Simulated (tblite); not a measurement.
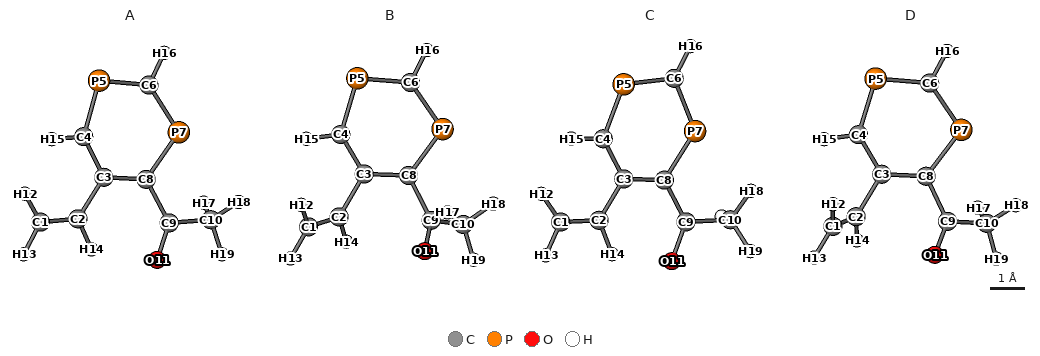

4 geometries from one relaxation of C8H8OP2, in shuffled order. Style: ball-and-stick. Shown at a tilt.

Method: GFN2-xTB geometry optimisation, gas phase (tblite 0.8.0). 

Put them in the order of the run, from the start to the converged end.

C, A, B, D. They are steps 0, 61, 80, 168, at +114.7 kJ/mol, +17.3 kJ/mol, +2.36 kJ/mol relative to the last. The atom that moves furthest after the best rigid fit is H12 (1.14 Å). By element the largest moves are H 1.14 Å, O 0.74 Å, C 0.40 Å, P 0.31 Å. Among the contacts that change: P5–P7 2.842 → 3.143 Å, C9–O11 1.245 → 1.212 Å, C8–C9 1.457 → 1.483 Å, C10–H17 1.115 → 1.088 Å. Bond angles that change, for instance: P5–C6–P7 110.2° → 131.2°, C4–P5–C6 117.6° → 102.4°, C6–P7–C8 119.1° → 104.5°. Groups turn about C2–C3 by about 45°, C9–C10 by about 40°, C8–C9 by about 25°. After 168 geometry steps the energy has fallen by 114.7 kJ/mol. The run took 1.5 s on 1 thread of Arm Neoverse V2, with other jobs on the host.
